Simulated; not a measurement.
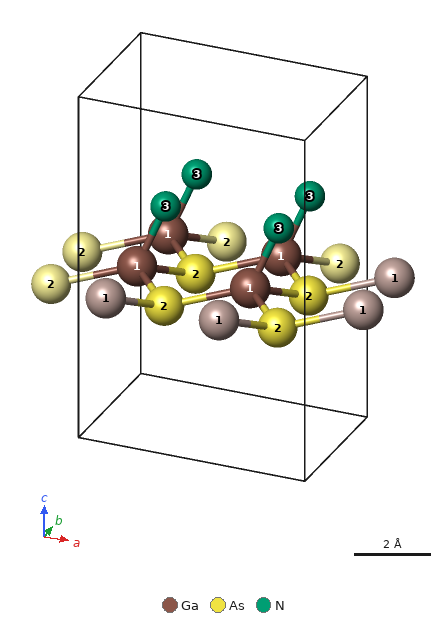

**Figure 1.** The starting structure (ball-and-stick view of the 2 × 2 repeat of the cell, with the vacuum cut short, seen slightly off an axis; neighbours outside the cell are drawn fainter; atoms are numbered from 1 in the order of the input). An atom can appear more than once, as a periodic image.

Geometry relaxation of GaAsN (part 1 of 2)

System: GaAsN (slab, 3 atoms in the cell).
Method: DFT PBE+D3(BJ), scalar-relativistic, plane waves, PAW, PAW set soft_1, spin-polarised.

The input holds or restrains some coordinates. Forces given for the steps count only the free coordinates. Figures and captions count atoms from 1; the log counts them from 0 in places.

Input
```yaml
crystal:
  lattice:
    - [4.0241507487, 0.0, 0.0]
    - [-2.0120753743, 3.485016777, 0.0]
    - [0.0, 0.0, 16.0876032423]
  atoms:
    - { symbol: Ga, position: [0.3333333333, 0.6666666667, 0.2851638727] }
    - { symbol: As, position: [0.6666666667, 0.3333333333, 0.248638653] }
    - { symbol: "N", position: [0.5555555556, 0.7777777778, 0.3882028806], spin: 3.0 }
basis:
  ecutwfc: 420
kpoints:
  mp_grid: { grid: [9, 9, 1] }
hamiltonian:
  xc: pbe
  pseudopotentials: { kind: paw, paw: { folder: soft_1 } }
  dispersion: d3bj
scf:
  occupations: { method: gaussian, width: 0.05 }
output:
  forces: true
  eigenvalues: true
  populations: true
magnetization:
  spin_polarized: true
relax:
  adjacent_minimum: "off"
  f_tol: 0.025
  max_steps: 16
  constraints: [{ sites: [0, 1] }, { sites: [2], fix: xy }]
efield:
  axis: 3
  dipole_correction: true
  ramp_width: 0.04
```

Hardware: 1 thread of Arm Neoverse V2, 24 GiB of memory available, shared host.

Launched with:
```bash
dft run input.yaml --threads 1 --pin off --max-ram 3072MiB --backend cpu --events-out ev --progress --plain --runs-dir out
```

Output
```
Engine: dft, aarch64-unknown-linux-gnu
Pseudopotentials: kind: paw
Pseudopotential: Ga, paw, valence charge 13, recommended cutoff 420 eV (normal), [file]
Pseudopotential: As, paw, valence charge 15, recommended cutoff 420 eV (normal), [file]
Pseudopotential: N, paw, valence charge 5, recommended cutoff 420 eV (normal), [file]
Functional definition: PBE
  parameter kappa = 0.804
  parameter beta = 0.06672455060314922
  exchange = pbe_x(kappa = kappa, mu = beta*pi^2/3)
  correlation = pbe_c(beta = beta)
Crystal: 3 atoms, lattice volume = 225.616 Å³
Basis set: ecut = 420 eV, 4421 PW (Γ), exchange–correlation on 54×54×216 points (8 copies of the dense FFT grid, shifted against one another)
Bands: 22, of which v1, the nominal top of the filled ones, is band 17 counted from 1 (16 counted from 0)
Symmetry: 2 space group operations
k-points: 25 of 81 (time reversal used)
Non-local potential: Ga, projectors of the file, l = 0: 2, l = 1: 2, l = 2: 3, l = 3: 1
Non-local potential: As, projectors of the file, l = 0: 2, l = 1: 2, l = 2: 3, l = 3: 1
Non-local potential: N, projectors of the file, l = 0: 2, l = 1: 2, l = 2: 1
PAW form: soft (Blöchl's): semilocal exchange-correlation on the pseudo side does not see the compensation charge
PAW one-centre angular grid: Ga, 590 points (default); XC on 64 Gauss nodes
PAW one-centre angular grid: As, 590 points (default); XC on 64 Gauss nodes
PAW one-centre angular grid: N, 110 points (default); XC on 64 Gauss nodes
Initial density: superposition of atomic densities (neutral atoms: chi_scale 0, normalization atom)
Starting moments: Σ|m| = 3 μB on 1 of 3 sites
Initial wavefunctions: pseudopotential atomic-orbital guess
Functional: x = pbe(κ = 0.804, μ = 0.2195149727645171), c = pbe(β = 0.06672455060314922)
SCF iter   1: F=—  HF=-9018.863297 eV  |F-HF|=—  |Δ(HF+E_count)|=         —  Δρ=3.70e-2 (↑1.28e-2 ↓3.70e-2)  dr2=5.64e0  dr2_m=9.42e-1  M=1.424 μB ∫|m|=1.905 μB  β_m=0.30  ethr=3.10e-3  p=-0.000 e·Å  D=-4.87e-6 V/Å  ΔV_dip=0.00 eV  dr2_dipole=9.15e-1  V_vac-E_F(+/−)=6.66/6.66 eV  ⟨swp⟩=6.7  Hψ=5952  notcnv=0
efield: sawtooth ramp at fractional position 0.7984 (placed from the atoms, in the widest stretch of the axis that holds none; the zero of the levels goes with the place), width 0.0400; the density the first Hamiltonian is built on has a dipole p = -0.000 e·Å; the dipole correction subtracts the counter field D = -4.87e-6 V/Å, which shifts the + side's vacuum level by +0.00 eV against the − side's; the planar-averaged density in the ramp window peaks in size at 5.8e-6 e/Å³
preconditioner: auto → LDOS  [metal: Δε(μ)=0.005 eV  Ē_g=13.660 eV  σ=0.050 eV  W_gap=0.05  n_scr=40 (ndim 8)  ℏωp=11.9 eV  f_vac=0.663  D(μ)=2.36/eV (n_scr^D=6)]
spin=Collinear: LDOS preconditioning applied to the charge; magnetization (m = ρ↑ − ρ↓) channel mixes plain (no charge-response kernel on spin).
SCF iter   2: F=—  HF=-9019.140989 eV  |F-HF|=—  |Δ(HF+E_count)|=   2.78e-1  Δρ=3.01e-2 (↑9.08e-3 ↓3.01e-2)  dr2=5.10e0  dr2_m=5.33e-1  M=1.254 μB ∫|m|=1.828 μB  β_m=0.30  ethr=3.10e-3  p=-0.027 e·Å  D=-2.19e-2 V/Å  ΔV_dip=0.35 eV  dr2_dipole=9.08e-1  V_vac-E_F(+/−)=6.73/6.38 eV  ⟨swp⟩=2.0  Hψ=1705  notcnv=0  defer=59  κ⁻¹=1.0e0(r=1)
SCF iter   3: F=—  HF=-9018.809906 eV  |F-HF|=—  |Δ(HF+E_count)|=   3.31e-1  Δρ=1.22e-2 (↑8.34e-3 ↓1.22e-2)  dr2=2.93e-1  dr2_m=1.72e-1  M=1.461 μB ∫|m|=1.971 μB  β_m=0.30  ethr=3.10e-3  p=-0.131 e·Å  D=-1.05e-1 V/Å  ΔV_dip=1.69 eV  dr2_dipole=4.18e-2  V_vac-E_F(+/−)=7.00/5.31 eV  ⟨swp⟩=3.3  Hψ=2055  notcnv=0  defer=57  κ⁻¹=2.0e-2(r=2)
SCF iter   4: F=—  HF=-9018.903947 eV  |F-HF|=—  |Δ(HF+E_count)|=   9.40e-2  Δρ=1.20e-2 (↑5.47e-3 ↓1.20e-2)  dr2=4.94e-1  dr2_m=1.31e-1  M=1.316 μB ∫|m|=1.923 μB  β_m=0.30  ethr=8.89e-4  p=-0.132 e·Å  D=-1.06e-1 V/Å  ΔV_dip=1.70 eV  dr2_dipole=9.55e-2  V_vac-E_F(+/−)=7.01/5.31 eV  ⟨swp⟩=2.2  Hψ=1619  notcnv=0  defer=50  κ⁻¹=3.0e-3(r=3)
SCF iter   5: F=—  HF=-9018.916118 eV  |F-HF|=—  |Δ(HF+E_count)|=   1.22e-2  Δρ=7.18e-3 (↑4.72e-3 ↓7.18e-3)  dr2=6.38e-2  dr2_m=6.87e-2  M=1.339 μB ∫|m|=1.934 μB  β_m=0.30  ethr=8.89e-4  p=-0.170 e·Å  D=-1.36e-1 V/Å  ΔV_dip=2.19 eV  dr2_dipole=1.29e-2  V_vac-E_F(+/−)=7.12/4.93 eV  ⟨swp⟩=2.3  Hψ=1301  notcnv=0  defer=50  κ⁻¹=2.8e-4(r=4)
SCF iter   6: F=—  HF=-9018.939730 eV  |F-HF|=—  |Δ(HF+E_count)|=   2.36e-2  Δρ=5.14e-3 (↑4.31e-3 ↓5.14e-3)  dr2=9.14e-3  dr2_m=4.51e-2  M=1.312 μB ∫|m|=1.928 μB  β_m=0.30  ethr=1.93e-4  p=-0.186 e·Å  D=-1.49e-1 V/Å  ΔV_dip=2.40 eV  dr2_dipole=1.78e-3  V_vac-E_F(+/−)=7.16/4.77 eV  ⟨swp⟩=2.3  Hψ=1498  notcnv=0  defer=48  κ⁻¹=1.3e-4(r=5)
SCF iter   7: F=—  HF=-9018.958571 eV  |F-HF|=—  |Δ(HF+E_count)|=   1.88e-2  Δρ=4.30e-3 (↑3.75e-3 ↓4.30e-3)  dr2=3.68e-3  dr2_m=3.32e-2  M=1.264 μB ∫|m|=1.921 μB  β_m=1.20  ethr=2.77e-5  p=-0.192 e·Å  D=-1.54e-1 V/Å  ΔV_dip=2.48 eV  dr2_dipole=7.40e-4  V_vac-E_F(+/−)=7.19/4.70 eV  ⟨swp⟩=2.1  Hψ=1755  notcnv=0  defer=48
Mixer restart at iter 7: flushing history
spin-set hold released at iteration 7 (site moments contracting): the magnetisation degrees of freedom join the quasi-Newton model from the next iteration; the mixer history was flushed
SCF iter   8: F=—  HF=-9018.996240 eV  |F-HF|=—  |Δ(HF+E_count)|=   3.77e-2  Δρ=2.65e-3 (↑1.57e-3 ↓2.65e-3)  dr2=2.03e-2  dr2_m=7.48e-3  M=1.080 μB ∫|m|=1.912 μB  β_m=0.44  ethr=1.12e-5  p=-0.193 e·Å  D=-1.55e-1 V/Å  ΔV_dip=2.50 eV  dr2_dipole=4.23e-3  V_vac-E_F(+/−)=7.22/4.73 eV  ⟨swp⟩=2.8  Hψ=1915  notcnv=0  defer=48
density mixer auto → msr1: a metal under ldos (density of states about μ 0.73 of a free-electron gas's, 40 screened modes)
SCF iter   9: F=—  HF=-9019.001835 eV  |F-HF|=—  |Δ(HF+E_count)|=   5.59e-3  Δρ=2.41e-3 (↑1.47e-3 ↓2.41e-3)  dr2=9.34e-3  dr2_m=6.96e-3  M=1.069 μB ∫|m|=1.913 μB  β_m=0.72  ethr=1.12e-5  p=-0.198 e·Å  D=-1.59e-1 V/Å  ΔV_dip=2.56 eV  dr2_dipole=1.79e-3  V_vac-E_F(+/−)=7.26/4.70 eV  ⟨swp⟩=2.0  Hψ=1602  notcnv=0  defer=49
SCF iter  10: F=—  HF=-9019.013321 eV  |F-HF|=—  |Δ(HF+E_count)|=   1.15e-2  Δρ=8.85e-4 (↑7.31e-4 ↓8.85e-4)  dr2=1.05e-3  dr2_m=1.07e-3  M=1.000 μB ∫|m|=1.939 μB  β_m=0.69  ethr=1.12e-5  p=-0.211 e·Å  D=-1.70e-1 V/Å  ΔV_dip=2.73 eV  dr2_dipole=1.44e-4  V_vac-E_F(+/−)=7.33/4.60 eV  ⟨swp⟩=3.0  Hψ=2218  notcnv=0  defer=49
SCF iter  11: F=—  HF=-9019.014253 eV  |F-HF|=—  |Δ(HF+E_count)|=   9.33e-4  Δρ=1.77e-4 (↑1.33e-4 ↓1.77e-4)  dr2=4.37e-5  dr2_m=3.79e-5  M=1.002 μB ∫|m|=1.936 μB  β_m=0.77  ethr=3.19e-6  p=-0.209 e·Å  D=-1.67e-1 V/Å  ΔV_dip=2.69 eV  dr2_dipole=3.80e-6  V_vac-E_F(+/−)=7.32/4.63 eV  ⟨swp⟩=2.0  Hψ=1985  notcnv=0  defer=55
SCF iter  12: F=—  HF=-9019.014348 eV  |F-HF|=—  |Δ(HF+E_count)|=   9.50e-5  Δρ=1.09e-4 (↑7.59e-5 ↓1.09e-4)  dr2=1.01e-5  dr2_m=1.46e-5  M=1.003 μB ∫|m|=1.939 μB  β_m=0.76  ethr=4.73e-8  p=-0.208 e·Å  D=-1.67e-1 V/Å  ΔV_dip=2.69 eV  dr2_dipole=3.86e-10  V_vac-E_F(+/−)=7.32/4.64 eV  ⟨swp⟩=12.9  Hψ=6585  notcnv=0
SCF iter  13: F=—  HF=-9019.014374 eV  |F-HF|=—  |Δ(HF+E_count)|=   2.53e-5  Δρ=4.51e-5 (↑4.51e-5 ↓4.09e-5)  dr2=2.02e-6  dr2_m=3.08e-6  M=1.002 μB ∫|m|=1.941 μB  β_m=0.77  ethr=3.07e-8  p=-0.208 e·Å  D=-1.67e-1 V/Å  ΔV_dip=2.69 eV  dr2_dipole=5.92e-8  V_vac-E_F(+/−)=7.32/4.63 eV  ⟨swp⟩=8.1  Hψ=4945  notcnv=0
SCF iter  14: F=-9019.014377 eV  HF=-9019.014377 eV  |F-HF|=6.01e-7  |Δ(HF+E_count)|=   3.08e-6  Δρ=1.74e-5 (↑1.56e-5 ↓1.74e-5)  dr2=1.95e-7  dr2_m=4.84e-7  M=1.002 μB ∫|m|=1.942 μB  ethr=6.12e-9  p=-0.208 e·Å  D=-1.67e-1 V/Å  ΔV_dip=2.69 eV  dr2_dipole=3.66e-9  V_vac-E_F(+/−)=7.32/4.63 eV  ⟨swp⟩=7.1  Hψ=4267  notcnv=0
SCF 1 converged in 14 iterations: F = -9019.014377 eV  dr2 = 1.95e-7
  greatest PAW one-centre occupation: 0.999 electrons in one spin orbital (limit 2), on the As atom at site 1 (counted from 0), in its partial waves of l = 2
relax step   1: F+E_penalty+E_count = -9019.01437734 eV  Δ(F+E_penalty+E_count) = +0.000e0 eV  max|allowed force component| = 7.811e-1 eV/Å  Δτ_max = 0.0000 Å  (14 SCF iters, dr2 threshold 1.56e-5 eV, accepted)
Initial density: handed on by an earlier stage of this run
Starting moments: Σ|m| = 3 μB on 1 of 3 sites; this step starts from the density that it was given
Initial wavefunctions: those handed on with the density
iter 1 solved again at ethr=2.76e-5 eV; its pass at ethr=3.10e-3 eV (dr2=9.12e-3 eV) is discarded
SCF iter   1: F=—  HF=-9019.022922 eV  |F-HF|=—  |Δ(HF+E_count)|=         —  Δρ=2.30e-3 (↑1.17e-3 ↓2.30e-3)  dr2=9.16e-3  dr2_m=4.85e-3  M=1.012 μB ∫|m|=1.963 μB  β_m=1.20  ethr=2.76e-5  p=-0.208 e·Å  D=-1.67e-1 V/Å  ΔV_dip=2.69 eV  dr2_dipole=9.67e-4  V_vac-E_F(+/−)=7.30/4.62 eV  ⟨swp⟩=1.0  Hψ=3544  notcnv=0  defer=58
efield: sawtooth ramp at fractional position 0.7984 (handed on by an earlier solve), width 0.0400; the density the first Hamiltonian is built on has a dipole p = -0.208 e·Å; the dipole correction subtracts the counter field D = -1.67e-1 V/Å, which shifts the + side's vacuum level by +2.69 eV against the − side's; the planar-averaged density in the ramp window peaks in size at 6.2e-6 e/Å³
preconditioner: auto → Resta (q_TF=auto, 1.980 Å⁻¹)  ε∞=1.8  [insulator: Δε(μ)=0.059 eV  Ē_g=13.390 eV  σ=0.050 eV  W_gap=0.60  n_scr=40 (ndim 8)  ℏωp=11.9 eV  f_vac=0.680  D(μ)=0.76/eV (n_scr^D=4)  ε∞_Penn≈1.8  vacuum switching on, ρ_ref=1.3e-2 e/Å³]
spin=Collinear: Resta preconditioning applied to the charge; magnetization (m = ρ↑ − ρ↓) channel mixes plain (no charge-response kernel on spin).
SCF iter   2: F=—  HF=-9019.029872 eV  |F-HF|=—  |Δ(HF+E_count)|=   6.95e-3  Δρ=8.44e-4 (↑8.44e-4 ↓7.57e-4)  dr2=8.72e-3  dr2_m=1.40e-4  M=1.005 μB ∫|m|=1.972 μB  β_m=1.20  ethr=2.76e-5  p=-0.199 e·Å  D=-1.60e-1 V/Å  ΔV_dip=2.57 eV  dr2_dipole=1.95e-3  V_vac-E_F(+/−)=7.26/4.68 eV  ⟨swp⟩=2.0  Hψ=1684  notcnv=0  defer=58  κ⁻¹=1.0e0(r=1)
density mixer auto → broyden: gapped, with many states about μ (density of states about μ 0.66 of a free-electron gas's, 40 screened modes)
SCF iter   3: F=—  HF=-9019.029072 eV  |F-HF|=—  |Δ(HF+E_count)|=   7.99e-4  Δρ=5.34e-4 (↑4.86e-4 ↓5.34e-4)  dr2=7.32e-4  dr2_m=3.16e-5  M=1.008 μB ∫|m|=1.974 μB  β_m=1.20  ethr=2.64e-5  p=-0.206 e·Å  D=-1.65e-1 V/Å  ΔV_dip=2.66 eV  dr2_dipole=3.04e-6  V_vac-E_F(+/−)=7.30/4.64 eV  ⟨swp⟩=1.6  Hψ=1079  notcnv=0  defer=58  κ⁻¹=2.3e-2(r=2)
SCF iter   4: F=—  HF=-9019.029055 eV  |F-HF|=—  |Δ(HF+E_count)|=   1.73e-5  Δρ=3.43e-4 (↑3.02e-4 ↓3.43e-4)  dr2=2.50e-4  dr2_m=2.92e-6  M=1.006 μB ∫|m|=1.977 μB  β_m=1.20  ethr=2.22e-6  p=-0.207 e·Å  D=-1.66e-1 V/Å  ΔV_dip=2.67 eV  dr2_dipole=2.97e-6  V_vac-E_F(+/−)=7.30/4.64 eV  ⟨swp⟩=1.7  Hψ=1138  notcnv=0  defer=58  κ⁻¹=2.7e-3(r=3)
SCF iter   5: F=—  HF=-9019.029087 eV  |F-HF|=—  |Δ(HF+E_count)|=   3.26e-5  Δρ=1.06e-4 (↑1.06e-4 ↓8.60e-5)  dr2=1.96e-5  dr2_m=2.44e-6  M=1.006 μB ∫|m|=1.979 μB  β_m=1.20  ethr=1.16e-7  p=-0.208 e·Å  D=-1.66e-1 V/Å  ΔV_dip=2.68 eV  dr2_dipole=3.04e-7  V_vac-E_F(+/−)=7.31/4.63 eV  ⟨swp⟩=8.6  Hψ=5870  notcnv=0  κ⁻¹=4.4e-4(r=4)
SCF iter   6: F=-9019.029114 eV  HF=-9019.029110 eV  |F-HF|=4.05e-6  |Δ(HF+E_count)|=   2.23e-5  Δρ=5.07e-5 (↑4.62e-5 ↓5.07e-5)  dr2=5.77e-6  dr2_m=1.88e-7  M=1.006 μB ∫|m|=1.978 μB  ethr=5.93e-8  p=-0.207 e·Å  D=-1.66e-1 V/Å  ΔV_dip=2.68 eV  dr2_dipole=1.57e-9  V_vac-E_F(+/−)=7.31/4.63 eV  ⟨swp⟩=5.7  Hψ=4044  notcnv=0
SCF 2 converged in 6 iterations: F = -9019.029114 eV  dr2 = 5.77e-6
relax step   2: F+E_penalty+E_count = -9019.02911387 eV  Δ(F+E_penalty+E_count) = -1.474e-2 eV  max|allowed force component| = 4.451e-1 eV/Å  Δτ_max = 0.0241 Å  (6 SCF iters, dr2 threshold 3.81e-5 eV, accepted)
```

Time and hardware: the PBE+D3(BJ) relaxation behind this (3 atoms in its input) took 89 s on one thread of Arm Neoverse V2. The machine was shared, and the program was a development build.
